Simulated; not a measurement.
# Structure: BiBr₃ bilayer

BiBr₃ bilayer; a = 7.153 Å in the plane. Cell and atoms were relaxed with PBE with D3(BJ) dispersion.

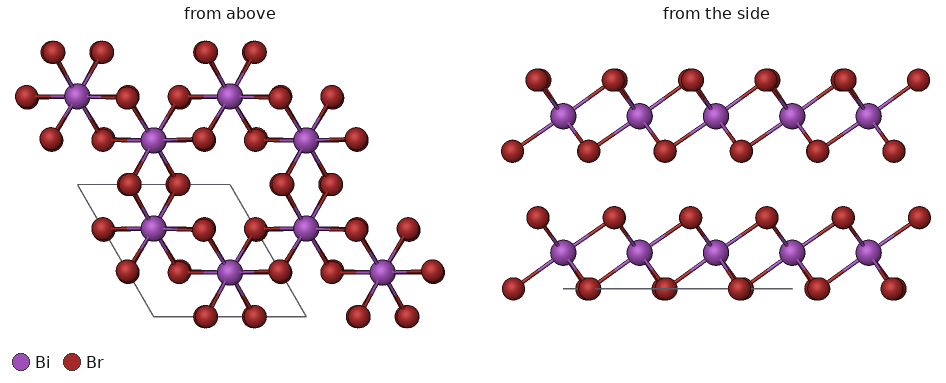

Two layers lie on one another. The gap between them, from the highest nuclei of one to the lowest of the next, measures 3.11 Å, and no bonds cross it. The closest atoms on its two sides are 3.91 Å apart. Around each Bi lie six Br, at the corners of an octahedron, 2.89 Å away. Seen from above, the upper and lower neighbours of Bi show at different places, turned by about 60°, which tells the octahedron from a prism.

Measured cost: 3.4 min on 4 threads of Arm Neoverse V1, shared host (cell relaxation, PBE-D3(BJ), BiBr3, 16 atoms, k-mesh 6×6×1, cutoff 420 eV).
